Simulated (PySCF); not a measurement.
**Run report: CH3P, NMR shielding calculation**

System: CH3P (phosphethene), SMILES C=P.
Method: GIAO PBE0/pcSseg-1 NMR shielding, non-relativistic, gas phase (PySCF 2.14.0).

The geometry comes from this level: PBE0-D3(BJ)/def2-SVP. Figures and captions count atoms from 1; the log counts them from 0 in places.

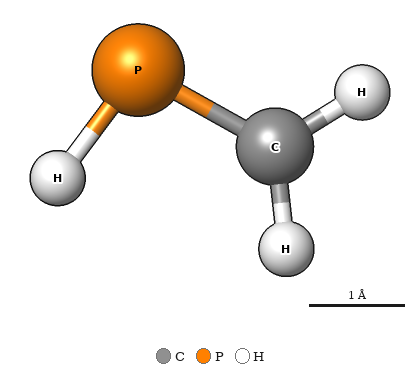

Figure 1. The structure (ball-and-stick view, seen on its broad side).

Input:
```
{"job": {"kind": "nmr", "xc": "PBE0", "basis": "pcSseg-1"}, "charge": 0, "multiplicity": 1}
C     -0.384013     0.056740    -0.233394
P      1.038963    -0.758010     0.061426
H     -0.465195     1.046268    -0.694647
H     -1.334192    -0.413095     0.045748
H      1.937769     0.233402    -0.460136
```

The first line tells a small driver script what to run in PySCF; the rest is the geometry in Å.

Run on 1 CPU thread, shared host.

Launched with:
```bash
OMP_NUM_THREADS=1 python <driver script> task.json out
```

The program's output:
```
coarse grid: 4576 points
cycle   1  E = -380.9908625379  dE = -1.071e-02  |g| = 2.154e-01  |ddm| = 1.976e+00
cycle   2  E = -380.9687036911  dE =  2.216e-02  |g| = 3.367e-01  |ddm| = 4.268e-01
cycle   3  E = -381.0019516646  dE = -3.325e-02  |g| = 5.925e-02  |ddm| = 3.321e-01
cycle   4  E = -381.0031628351  dE = -1.211e-03  |g| = 1.089e-02  |ddm| = 8.534e-02
cycle   5  E = -381.0031917923  dE = -2.896e-05  |g| = 1.499e-03  |ddm| = 1.444e-02
cycle   6  E = -381.0031923445  dE = -5.522e-07  |g| = 1.983e-04  |ddm| = 2.141e-03
final grid: 39256 points
cycle   7  E = -381.0159211620  dE = -3.119e-06  |g| = 5.453e-03  |ddm| = 1.148e-02
cycle   8  E = -381.0158945336  dE =  2.663e-05  |g| = 1.084e-02  |ddm| = 1.294e-02
cycle   9  E = -381.0159295927  dE = -3.506e-05  |g| = 2.920e-04  |ddm| = 9.658e-03
cycle  10  E = -381.0159296304  dE = -3.775e-08  |g| = 7.344e-05  |ddm| = 5.980e-04
cycle  11  E = -381.0159296320  dE = -1.645e-09  |g| = 2.103e-05  |ddm| = 1.052e-04
cycle  12  E = -381.0159296322  dE = -1.224e-10  |g| = 3.437e-06  |ddm| = 2.071e-05
```

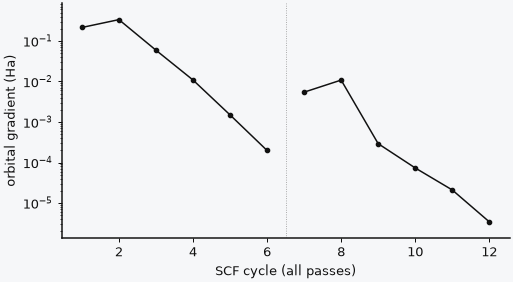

Figure 2. Convergence of the self-consistent field: orbital gradient against the SCF cycle. The dotted line marks the change from a coarse to the final integration grid. The first 6 cycles use a coarse grid, the final grid takes over at cycle 7, and the field converges after 12 cycles in all.

```
converged SCF energy = -381.0159296322

GIAO shielding tensors (ppm)
atom      isotropic    diamagn.    paramagn.     s11        s22        s33       span
  0 C      -12.247     259.827    -272.074   -231.545     13.971    180.833    412.379
  1 P       43.946     966.311    -922.366   -449.733    101.675    479.895    929.628
  2 H       22.451      30.904      -8.453     14.219     23.702     29.431     15.212
  3 H       22.588      30.627      -8.039     14.804     25.108     27.851     13.048
  4 H       24.397      29.044      -4.647     23.564     23.571     26.056      2.492
```

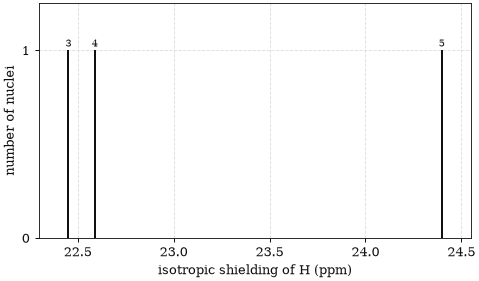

Figure 3. Isotropic shieldings of the hydrogen nuclei in this fixed geometry, labelled by atom number; shielding grows to the right, so chemical shift grows to the left. The least shielded is H3 (22.5 ppm), the most shielded H5 (24.4 ppm).

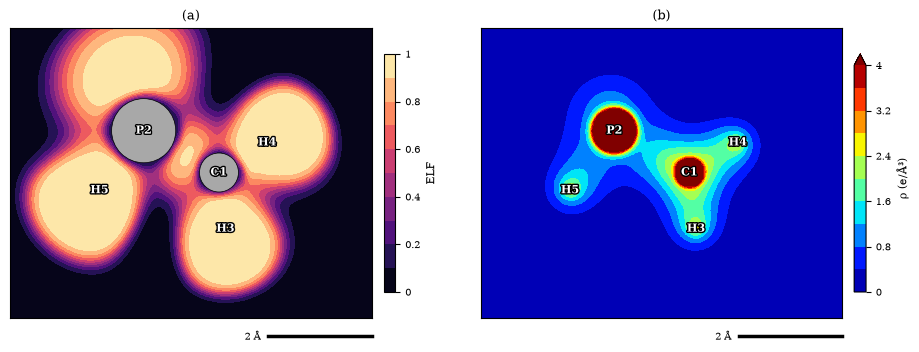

Figure 4. (a) ELF; (b) total electron density on the molecular plane. Grey discs, where drawn, cover atomic cores. The section cuts through C, P and H sites. C–P (1.67 Å): ρ at the midpoint is about 1.4 e/Å³; the ELF peaks at about 0.90 between the atoms (a shared electron pair). P–H (1.44 Å): ρ at the midpoint is about 1 e/Å³; the ELF climbs to about 1 towards the hydrogen.

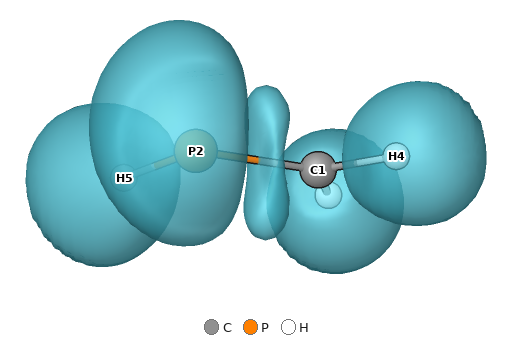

Figure 5. Isosurface of the ELF at 0.85 (cyan), seen from the side. Only the valence region is drawn (cores and ρ < 0.01 e/Å³ removed). C–H (1.09 Å): the ELF climbs to about 1 towards the hydrogen (a covalent bond by its length).

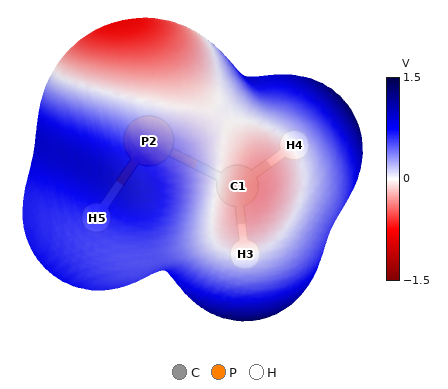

Figure 6. The molecular electrostatic potential painted on the density surface at 0.004 e/bohr³, seen at a tilt; red is negative and blue positive.

Key numbers:

| quantity | value |
| --- | --- |
| outcome | converged |
| total energy | −381.015930 hartree |
| HOMO | −7.85 eV |
| LUMO | −1.79 eV |
| dipole moment | 1.03 D |
| isotropic shielding, C | −12.2 ppm |
| isotropic shielding, P | 43.9 ppm |
| isotropic shielding, H | 22.5 to 24.4 ppm |
| wall time | 2.4 s |
| peak memory | 0.29 GiB |

Hardware used: one thread of Intel Xeon 6975P-C. The machine was shared with other jobs.
